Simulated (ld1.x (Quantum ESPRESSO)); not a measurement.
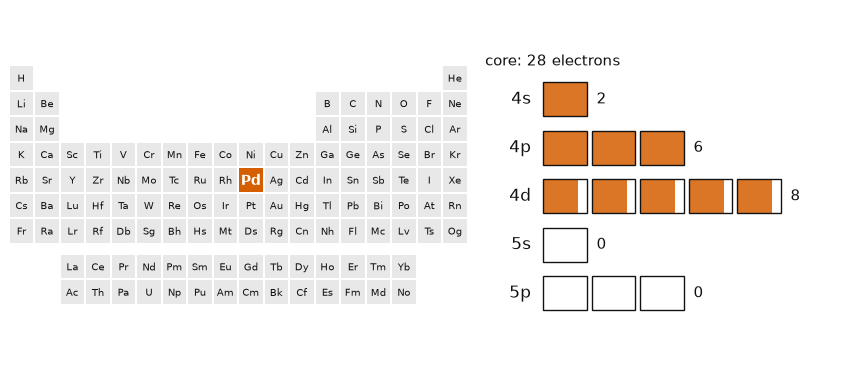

Figure 1. Left, the place of palladium in the periodic table; right, the valence shells of the reference configuration: a box for each of the 2l + 1 orbitals, shaded by the share of the shell that is filled, with the electron count at the right.

**Pd: pseudopotential generation (part 1 of 2)**

Palladium (Pd, Z = 46), core [Ar] 3d10, reference valence 4s2 4p6 4d8 5s0 5p0 (an ion of charge +2), valence charge 18. Computed at this level: PAW potential, PBEsol, fully relativistic, made with ld1.x (Quantum ESPRESSO) 7.5.

Results in brief:

- outcome: generated
- largest excitation error: -1.1 meV (all-electron minus pseudo) for 4s1 4p6 4d10 5s0 5p0, out of 7 test configurations
- range over which the phases arctan(r u′/u) at the test radius agree within 0.05 rad (a looser test near the poles than one of phase shifts): s: over the whole range computed; p1/2: over the whole range computed; p3/2: over the whole range computed; d3/2: over the whole range computed; d5/2: over the whole range computed
- hardware: 1 CPU thread, shared host
- wall time: 5.2 s

Remarks:

No test for ghost states or cutoffs was run on this potential, so its soundness isn't shown.

Input file:
```
 &input
   title='Pd', zed=46., rel=2, dft='PBESOL', iswitch=3,
   config='[Kr] 4d8 5s0 5p0', rel_dist='average',
   nld=5, rlderiv=1.90, eminld=-10.0, emaxld=5.0, deld=0.04
 /
 &inputp
   pseudotype=3, lpaw=.true., tm=.true., lloc=-1, rcloc=1.70,
   nlcc=.true., new_core_ps=.true.,
   which_augfun='BESSEL', rmatch_augfun=1.20,
   file_pseudopw='Pd.UPF', file_wfcaegen='ae.wfc', file_wfcncgen='nc.wfc', file_beta='beta', file_chi='chi', file_wfcusgen='us.wfc'
 /
6
4S  1  0   2.00   0.00  1.20  1.55  0.0
5S  2  0   0.00   0.00  1.20  1.55  0.0
4P  2  1   6.00   0.00  1.35  1.50  0.0
5P  3  1   0.00   0.00  1.35  1.50  0.0
4D  3  2   8.00   0.00  1.65  1.75  0.0
4D  3  2   0.00  -1.05  1.65  1.75  0.0
 &test
   configts(1)='4s2 4p6 4d8 5s0 5p0'
 /
```

Input of the test run:
```
 &input
   title='Pd', zed=46., rel=2, dft='PBESOL', iswitch=2,
   config='[Kr] 4d8 5s0 5p0', rel_dist='average'
 /
 &test
   file_pseudo='Pd.UPF', nconf=8,
   configts(1)='4s2 4p6 4d8 5s0 5p0',
   configts(2)='4s2 4p6 4d10 5s0 5p0',
   configts(3)='4s2 4p6 4d9 5s0 5p0',
   configts(4)='4s2 4p6 4d7 5s0 5p0',
   configts(5)='4s2 4p5 4d10 5s0 5p0',
   configts(6)='4s1 4p6 4d10 5s0 5p0',
   configts(7)='4s2 4p6 4d9.5 5s0 5p0',
   configts(8)='4s2 4p6 4d9 5s0 5p1'
 /
```

Run as:
```bash
ld1.x < Pd.in > Pd.out
```

Output:
```
     Program LD1 v.7.5
     --------------------------- All-electron run ----------------------------

     Pd
     dirac relativistic calculation

     atomic number is 46.00
     dft =PBESOL   lsd =0 sic =0 latt =0  beta=0.20 tr2=1.0E-14
     Exchange-correlation= PBESOL
                           (   1   4  10   8   0   0   0)
     mesh =1235 r(mesh) =  99.12271 a.u. xmin = -7.00 dx = 0.01250
     1 Ry =  13.60569312 eV, c = 137.03599908

     n l j   nl                  e(Ry)          e(Ha)          e(eV)
     Spin orbit split results
     1 0 0.5 1S 1( 2.00)     -1776.0436      -888.0218    -24164.3039
     2 0 0.5 2S 1( 2.00)      -260.8586      -130.4293     -3549.1616
     2 1 0.5 2P 1( 2.00)      -242.1337      -121.0668     -3294.3964
     2 1 1.5 2P 1( 4.00)      -230.4284      -115.2142     -3135.1379
     3 0 0.5 3S 1( 2.00)       -48.5452       -24.2726      -660.4915
     3 1 0.5 3P 1( 2.00)       -41.1560       -20.5780      -559.9553
     3 1 1.5 3P 1( 4.00)       -39.1154       -19.5577      -532.1919
     4 0 0.5 4S 1( 2.00)        -8.1089        -4.0544      -110.3267
     4 1 0.5 4P 1( 2.00)        -5.8148        -2.9074       -79.1141
     4 1 1.5 4P 1( 4.00)        -5.4819        -2.7410       -74.5852
     3 2 1.5 3D 1( 4.00)       -26.0215       -13.0108      -354.0411
     3 2 2.5 3D 1( 6.00)       -25.6145       -12.8072      -348.5029
     4 2 1.5 4D 1( 3.20)        -2.0310        -1.0155       -27.6334
     4 2 2.5 4D 1( 4.80)        -1.9922        -0.9961       -27.1049
     5 0 0.5 5S 1( 0.00)        -1.4819        -0.7410       -20.1629
     5 1 0.5 5P 1( 0.00)        -1.0448        -0.5224       -14.2154
     5 1 1.5 5P 1( 0.00)        -1.0136        -0.5068       -13.7906
     Averaged results
     1 0     1S 1( 2.00)     -1776.0436      -888.0218    -24164.3039
     2 0     2S 1( 2.00)      -260.8586      -130.4293     -3549.1616
     2 1     2P 1( 6.00)      -234.3301      -117.1651     -3188.2241
     3 0     3S 1( 2.00)       -48.5452       -24.2726      -660.4915
     3 1     3P 1( 6.00)       -39.7956       -19.8978      -541.4464
     4 0     4S 1( 2.00)        -8.1089        -4.0544      -110.3267
     4 1     4P 1( 6.00)        -5.5929        -2.7964       -76.0948
     3 2     3D 1(10.00)       -25.7773       -12.8887      -350.7182
     4 2     4D 1( 8.00)        -2.0077        -1.0039       -27.3163
     5 0     5S 1( 0.00)        -1.4819        -0.7410       -20.1629
     5 1     5P 1( 0.00)        -1.0240        -0.5120       -13.9322

     final scf error:  3.5E-15 reached in  24 iterations

     Etot =  -10086.763789 Ry,   -5043.381894 Ha, -137237.412712 eV

     Ekin =   10535.235193 Ry,    5267.617597 Ha,  143339.177015 eV
     Encl =  -24376.165957 Ry,  -12188.082978 Ha, -331654.633521 eV
     Eh   =    4036.056172 Ry,    2018.028086 Ha,   54913.341708 eV
     Exc  =    -281.889197 Ry,    -140.944599 Ha,   -3835.297914 eV

     normalization and overlap integrals

     s(1S/1S) =  1.000000  <r> =   0.0319  <r2> =    0.0014  r(max) =   0.0207
     s(2S/2S) =  1.000000  <r> =   0.1380  <r2> =    0.0225  r(max) =   0.1175
     s(2P/2P) =  1.000000  <r> =   0.1172  <r2> =    0.0169  r(max) =   0.0904
     s(2P/2P) =  1.000000  <r> =   0.1221  <r2> =    0.0182  r(max) =   0.0950
     s(3S/3S) =  1.000000  <r> =   0.3793  <r2> =    0.1648  r(max) =   0.3401
     s(3P/3P) =  1.000000  <r> =   0.3714  <r2> =    0.1605  r(max) =   0.3275
     s(3P/3P) =  1.000000  <r> =   0.3822  <r2> =    0.1698  r(max) =   0.3401
     s(4S/4S) =  1.000000  <r> =   0.9423  <r2> =    1.0065  r(max) =   0.8469
     s(4P/4P) =  1.000000  <r> =   1.0128  <r2> =    1.1749  r(max) =   0.8903
     s(4P/4P) =  1.000000  <r> =   1.0432  <r2> =    1.2468  r(max) =   0.9129
     s(3D/3D) =  1.000000  <r> =   0.3557  <r2> =    0.1511  r(max) =   0.2819
     s(3D/3D) =  1.000000  <r> =   0.3592  <r2> =    0.1539  r(max) =   0.2819
     s(4D/4D) =  1.000000  <r> =   1.3631  <r2> =    2.2232  r(max) =   1.0740
     s(4D/4D) =  1.000000  <r> =   1.3793  <r2> =    2.2770  r(max) =   1.0740
     s(5S/5S) =  1.000000  <r> =   2.5847  <r2> =    7.5254  r(max) =   2.2736
     s(5P/5P) =  1.000000  <r> =   3.0835  <r2> =   10.7468  r(max) =   2.6748
     s(5P/5P) =  1.000000  <r> =   3.1641  <r2> =   11.3057  r(max) =   2.7425

     ------------------------ End of All-electron run ------------------------

     --------------------- Generating PAW atomic setup --------------------

      Generating local potential from pseudized AE potential:
      Matching radius rcloc =   1.7000

      Local pseudo, rcloc= 1.684 Estimated cut-off energy=     8.38 Ry

      Computing core charge for nlcc:

       r > 0.61 : true rho core
      Core charge pseudized with two Bessel functions
      Integrated core pseudo-charge :  17.06

     Fully relativistic calculation: |psi|^2

     Wfc 4S LC norm =  0.99958808 SC norm =  0.00041170 missing  0.00000022
     Speed at rcutus      0.817 a.u.,  v/c =  0.005960,  (v/c)^2 = -0.00003552

     Wfc 5S LC norm =  0.99993765 SC norm =  0.00005740 missing  0.00000495
     Speed at rcutus      0.835 a.u.,  v/c =  0.006093,  (v/c)^2 =  0.00003712

     Wfc 4P LC norm =  0.99964286 SC norm =  0.00035692 missing  0.00000022
     Speed at rcutus      0.505 a.u.,  v/c =  0.003689,  (v/c)^2 = -0.00001361

     Wfc 4P LC norm =  0.99966043 SC norm =  0.00033873 missing  0.00000084
     Speed at rcutus      0.384 a.u.,  v/c =  0.002802,  (v/c)^2 = -0.00000785

     Wfc 5P LC norm =  0.99995602 SC norm =  0.00004262 missing  0.00000136
     Speed at rcutus      0.437 a.u.,  v/c =  0.003188,  (v/c)^2 =  0.00001017

     Wfc 5P LC norm =  0.99995791 SC norm =  0.00003467 missing  0.00000742
     Speed at rcutus      0.361 a.u.,  v/c =  0.002634,  (v/c)^2 =  0.00000694

     Wfc 4D LC norm =  0.99979343 SC norm =  0.00020647 missing  0.00000011
     Speed at rcutus      0.813 a.u.,  v/c =  0.005935,  (v/c)^2 =  0.00003523

     Wfc 4D LC norm =  0.99979776 SC norm =  0.00019660 missing  0.00000564
     Speed at rcutus      0.831 a.u.,  v/c =  0.006066,  (v/c)^2 =  0.00003679
      Wfc-us  4S rcutus= 1.563  Estimated cut-off energy=    22.71 Ry
      Wfc-us  5S rcutus= 1.563  Estimated cut-off energy=    46.18 Ry
      Wfc-us  4P rcutus= 1.486  Estimated cut-off energy=    38.09 Ry
      Wfc-us  4P rcutus= 1.486  Estimated cut-off energy=    37.87 Ry
      Wfc-us  5P rcutus= 1.486  Estimated cut-off energy=    69.10 Ry
      Wfc-us  5P rcutus= 1.486  Estimated cut-off energy=    67.61 Ry
      Wfc-us  4D rcutus= 1.771  Estimated cut-off energy=    37.35 Ry
      Wfc-us  4D rcutus= 1.771  Estimated cut-off energy=    37.30 Ry
      Wfc-us  4D rcutus= 1.771  Estimated cut-off energy=    45.52 Ry
      Wfc-us  4D rcutus= 1.771  Estimated cut-off energy=    44.64 Ry

     Required augmentation: BESSEL   radius:    1.200000
     Suggested rho cutoff for augmentation:  68.74 Ry

     Estimated PAW energy = -505.200013 Ryd

     The PAW screened D coefficients
     5.39242     4.01810     0.00000     0.00000     0.00000     0.00000
     0.00000     0.00000     0.00000     0.00000
     4.01810     2.00362     0.00000     0.00000     0.00000     0.00000
     0.00000     0.00000     0.00000     0.00000
     0.00000     0.00000    -1.42373     0.00000     0.08188     0.00000
     0.00000     0.00000     0.00000     0.00000
     0.00000     0.00000     0.00000    -0.90223     0.00000     0.10927
     0.00000     0.00000     0.00000     0.00000
     0.00000     0.00000     0.08188     0.00000    -0.12965     0.00000
     0.00000     0.00000     0.00000     0.00000
     0.00000     0.00000     0.00000     0.10927     0.00000    -0.05279
     0.00000     0.00000     0.00000     0.00000
     0.00000     0.00000     0.00000     0.00000     0.00000     0.00000
    -1.31651     0.00000    -0.78082     0.00000
     0.00000     0.00000     0.00000     0.00000     0.00000     0.00000
     0.00000    -1.25680     0.00000    -0.74937
     0.00000     0.00000     0.00000     0.00000     0.00000     0.00000
    -0.78082     0.00000    -0.46175     0.00000
     0.00000     0.00000     0.00000     0.00000     0.00000     0.00000
     0.00000    -0.74937     0.00000    -0.44390

     The PAW descreened D coefficients (US)
    -1.11427    -1.14245     0.00000     0.00000     0.00000     0.00000
     0.00000     0.00000     0.00000     0.00000
    -1.14245    -1.40595     0.00000     0.00000     0.00000     0.00000
     0.00000     0.00000     0.00000     0.00000
     0.00000     0.00000    -1.48656     0.00000    -1.37472     0.00000
     0.00000     0.00000     0.00000     0.00000
     0.00000     0.00000     0.00000    -1.48843     0.00000    -1.13107
     0.00000     0.00000     0.00000     0.00000
     0.00000     0.00000    -1.37472     0.00000    -1.21687     0.00000
     0.00000     0.00000     0.00000     0.00000
     0.00000     0.00000     0.00000    -1.13107     0.00000    -0.87405
     0.00000     0.00000     0.00000     0.00000
     0.00000     0.00000     0.00000     0.00000     0.00000     0.00000
     1.87003     0.00000     1.26304     0.00000
     0.00000     0.00000     0.00000     0.00000     0.00000     0.00000
     0.00000     1.77730     0.00000     1.21549
     0.00000     0.00000     0.00000     0.00000     0.00000     0.00000
     1.26304     0.00000     0.84916     0.00000
     0.00000     0.00000     0.00000     0.00000     0.00000     0.00000
     0.00000     1.21549     0.00000     0.82732

     ------------------- End of pseudopotential generation -------------------

     --------------------------- All-electron run ----------------------------

     Pd
     dirac relativistic calculation

     atomic number is 46.00
     dft = SLA  PW   PSX  PSC   lsd =0 sic =0 latt =0  beta=0.20 tr2=1.0E-14
     Exchange-correlation=  SLA  PW   PSX  PSC
                           (   1   4  10   8   0   0   0)
     mesh =1235 r(mesh) =  99.12271 a.u. xmin = -7.00 dx = 0.01250
     1 Ry =  13.60569312 eV, c = 137.03599908

     n l j   nl                  e(Ry)          e(Ha)          e(eV)
     Spin orbit split results
     1 0 0.5 1S 1( 2.00)     -1776.0436      -888.0218    -24164.3039
     2 0 0.5 2S 1( 2.00)      -260.8586      -130.4293     -3549.1616
     2 1 0.5 2P 1( 2.00)      -242.1337      -121.0668     -3294.3964
     2 1 1.5 2P 1( 4.00)      -230.4284      -115.2142     -3135.1379
     3 0 0.5 3S 1( 2.00)       -48.5452       -24.2726      -660.4915
     3 1 0.5 3P 1( 2.00)       -41.1560       -20.5780      -559.9553
     3 1 1.5 3P 1( 4.00)       -39.1154       -19.5577      -532.1919
     4 0 0.5 4S 1( 2.00)        -8.1089        -4.0544      -110.3267
     4 1 0.5 4P 1( 2.00)        -5.8148        -2.9074       -79.1141
     4 1 1.5 4P 1( 4.00)        -5.4819        -2.7410       -74.5852
     3 2 1.5 3D 1( 4.00)       -26.0215       -13.0108      -354.0411
     3 2 2.5 3D 1( 6.00)       -25.6145       -12.8072      -348.5029
     4 2 1.5 4D 1( 3.20)        -2.0310        -1.0155       -27.6334
     4 2 2.5 4D 1( 4.80)        -1.9922        -0.9961       -27.1049
     5 0 0.5 5S 1( 0.00)        -1.4819        -0.7410       -20.1629
     5 1 0.5 5P 1( 0.00)        -1.0448        -0.5224       -14.2154
     5 1 1.5 5P 1( 0.00)        -1.0136        -0.5068       -13.7906
     Averaged results
     1 0     1S 1( 2.00)     -1776.0436      -888.0218    -24164.3039
     2 0     2S 1( 2.00)      -260.8586      -130.4293     -3549.1616
     2 1     2P 1( 6.00)      -234.3301      -117.1651     -3188.2241
     3 0     3S 1( 2.00)       -48.5452       -24.2726      -660.4915
     3 1     3P 1( 6.00)       -39.7956       -19.8978      -541.4464
     4 0     4S 1( 2.00)        -8.1089        -4.0544      -110.3267
     4 1     4P 1( 6.00)        -5.5929        -2.7964       -76.0948
     3 2     3D 1(10.00)       -25.7773       -12.8887      -350.7182
     4 2     4D 1( 8.00)        -2.0077        -1.0039       -27.3163
     5 0     5S 1( 0.00)        -1.4819        -0.7410       -20.1629
     5 1     5P 1( 0.00)        -1.0240        -0.5120       -13.9322

     final scf error:  3.5E-15 reached in  24 iterations

     Etot =  -10086.763789 Ry,   -5043.381894 Ha, -137237.412712 eV

     Ekin =   10535.235193 Ry,    5267.617597 Ha,  143339.177015 eV
     Encl =  -24376.165957 Ry,  -12188.082978 Ha, -331654.633521 eV
     Eh   =    4036.056172 Ry,    2018.028086 Ha,   54913.341708 eV
     Exc  =    -281.889197 Ry,    -140.944599 Ha,   -3835.297914 eV

     normalization and overlap integrals

     s(1S/1S) =  1.000000  <r> =   0.0319  <r2> =    0.0014  r(max) =   0.0207
     s(2S/2S) =  1.000000  <r> =   0.1380  <r2> =    0.0225  r(max) =   0.1175
     s(2P/2P) =  1.000000  <r> =   0.1172  <r2> =    0.0169  r(max) =   0.0904
     s(2P/2P) =  1.000000  <r> =   0.1221  <r2> =    0.0182  r(max) =   0.0950
     s(3S/3S) =  1.000000  <r> =   0.3793  <r2> =    0.1648  r(max) =   0.3401
     s(3P/3P) =  1.000000  <r> =   0.3714  <r2> =    0.1605  r(max) =   0.3275
     s(3P/3P) =  1.000000  <r> =   0.3822  <r2> =    0.1698  r(max) =   0.3401
     s(4S/4S) =  1.000000  <r> =   0.9423  <r2> =    1.0065  r(max) =   0.8469
     s(4P/4P) =  1.000000  <r> =   1.0128  <r2> =    1.1749  r(max) =   0.8903
     s(4P/4P) =  1.000000  <r> =   1.0432  <r2> =    1.2468  r(max) =   0.9129
     s(3D/3D) =  1.000000  <r> =   0.3557  <r2> =    0.1511  r(max) =   0.2819
     s(3D/3D) =  1.000000  <r> =   0.3592  <r2> =    0.1539  r(max) =   0.2819
     s(4D/4D) =  1.000000  <r> =   1.3631  <r2> =    2.2232  r(max) =   1.0740
     s(4D/4D) =  1.000000  <r> =   1.3793  <r2> =    2.2770  r(max) =   1.0740
     s(5S/5S) =  1.000000  <r> =   2.5847  <r2> =    7.5254  r(max) =   2.2736
     s(5P/5P) =  1.000000  <r> =   3.0835  <r2> =   10.7468  r(max) =   2.6748
     s(5P/5P) =  1.000000  <r> =   3.1641  <r2> =   11.3057  r(max) =   2.7425

     ------------------------ End of All-electron run ------------------------

     Computing logarithmic derivative in   1.89672
     Computing logarithmic derivative in   1.89672
     Computing the partial wave expansion
     R is outside the sphere for l=    0 j= 0.50
     R is outside the sphere for l=    0 j= 0.50
     R is outside the sphere for l=    1 j= 0.50
     R is outside the sphere for l=    1 j= 0.50
     R is outside the sphere for l=    1 j= 1.50
     R is outside the sphere for l=    1 j= 1.50
     R is outside the sphere for l=    2 j= 1.50
     R is outside the sphere for l=    2 j= 1.50
     R is outside the sphere for l=    2 j= 2.50
     R is outside the sphere for l=    2 j= 2.50

     ---------------------- Testing the pseudopotential ----------------------

     Pd
     dirac relativistic calculation

     atomic number is 46.00   valence charge is 18.00
     dft = SLA  PW   PSX  PSC   lsd =0 sic =0 latt =0  beta=0.20 tr2=1.0E-14
     mesh =1235 r(mesh) =  99.12271 xmin = -7.00 dx = 0.01250

     n l  j  nl             e AE (Ry)       e PS (Ry)    De AE-PS (Ry)
     1 0 0.5 4S   1( 2.00)       -8.10886       -8.10886       -0.00000
     2 1 0.5 4P   1( 2.00)       -5.81478       -5.81478       -0.00000
     2 1 1.5 4P   1( 4.00)       -5.48191       -5.48191        0.00000
     3 2 1.5 4D   1( 3.20)       -2.03102       -2.03102        0.00000
     3 2 2.5 4D   1( 4.80)       -1.99217       -1.99218        0.00001
     2 0 0.5 5S   1( 0.00)       -1.48195       -1.48195       -0.00000
     3 1 0.5 5P   1( 0.00)       -1.04481       -1.04479       -0.00002
     3 1 1.5 5P   1( 0.00)       -1.01359       -1.01359       -0.00001

     eps = 3.9E-15  iter =  4

     Etot =  -10086.763789 Ry,   -5043.381894 Ha, -137237.412712 eV
     Etotps =  -505.200016 Ry,    -252.600008 Ha,   -6873.596383 eV

     Ekin =     346.632464 Ry,     173.316232 Ha,    4716.174930 eV
     Encl =    -765.596875 Ry,    -382.798438 Ha,  -10416.476141 eV
     Ehrt =     195.653652 Ry,      97.826826 Ha,    2662.003542 eV
     Ecxc =    -281.889256 Ry,    -140.944628 Ha,   -3835.298714 eV
     (Ecc =     -77.742077 Ry,     -38.871039 Ha,   -1057.734848 eV)

     ---------------------- End of pseudopotential test ----------------------
```

Output of the test run (extracts):
```
     ---------------------- Testing the pseudopotential ----------------------

     Pd
     dirac relativistic calculation

     atomic number is 46.00   valence charge is 18.00
     dft =SLA  PW   PSX  PSC   lsd =0 sic =0 latt =0  beta=0.20 tr2=1.0E-14
     mesh =1235 r(mesh) =  99.12271 xmin = -7.00 dx = 0.01250

     n l  j  nl             e AE (Ry)       e PS (Ry)    De AE-PS (Ry)
     1 0 0.5 4S   1( 2.00)       -8.10886       -8.10886       -0.00000
     2 1 0.5 4P   1( 2.00)       -5.81478       -5.81478       -0.00000
     2 1 1.5 4P   1( 4.00)       -5.48191       -5.48191        0.00000
     3 2 1.5 4D   1( 3.20)       -2.03102       -2.03102        0.00000
     3 2 2.5 4D   1( 4.80)       -1.99217       -1.99218        0.00001
     2 0 0.5 5S   1( 0.00)       -1.48195       -1.48195       -0.00000
     3 1 0.5 5P   1( 0.00)       -1.04481       -1.04479       -0.00002
     3 1 1.5 5P   1( 0.00)       -1.01359       -1.01359       -0.00001

     eps = 4.1E-15  iter =  4

     Etot =  -10086.763789 Ry,   -5043.381894 Ha, -137237.412712 eV
     Etotps =  -505.200016 Ry,    -252.600008 Ha,   -6873.596383 eV

     Ekin =     346.632464 Ry,     173.316232 Ha,    4716.174930 eV
     Encl =    -765.596875 Ry,    -382.798438 Ha,  -10416.476141 eV
     Ehrt =     195.653652 Ry,      97.826826 Ha,    2662.003542 eV
     Ecxc =    -281.889256 Ry,    -140.944628 Ha,   -3835.298714 eV
     (Ecc =     -77.742077 Ry,     -38.871039 Ha,   -1057.734848 eV)

     ---------------------- End of pseudopotential test ----------------------
```

(Continued in part 2.)
